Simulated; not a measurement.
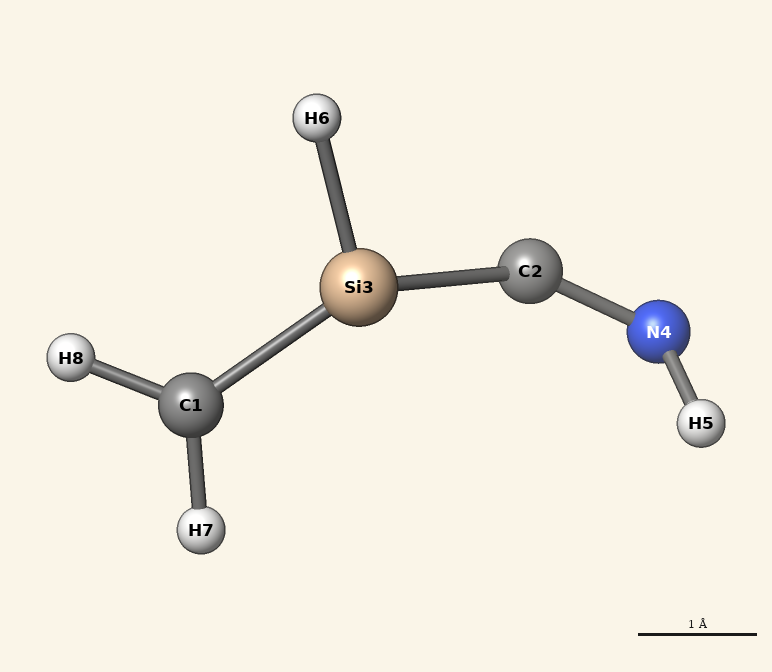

The view is orthographic, and the bar gives the scale. Charge −1, singlet. The computed structure is the end point of a PBE-D4/def2-SVPD optimisation. No frequency run is at hand to confirm it as a minimum.

Give an XYZ file in the frame of the picture: x to the right, y up, z towards the viewer, origin at the mean of the atomic positions.

```xyz
8
C2H4NSi
C   -1.60  -0.55   0.27
C    1.29   0.59  -0.60
Si  -0.17   0.45   0.56
N    2.39   0.08  -0.96
H    2.76  -0.71  -0.37
H   -0.53   1.90   0.87
H   -1.52  -1.62   0.00
H   -2.63  -0.15   0.22
```

Timing: the run behind this (8 atoms in its input) took 12 s of wall time on 2 threads of AMD EPYC 9B45. The host was shared, and the program was a development build.
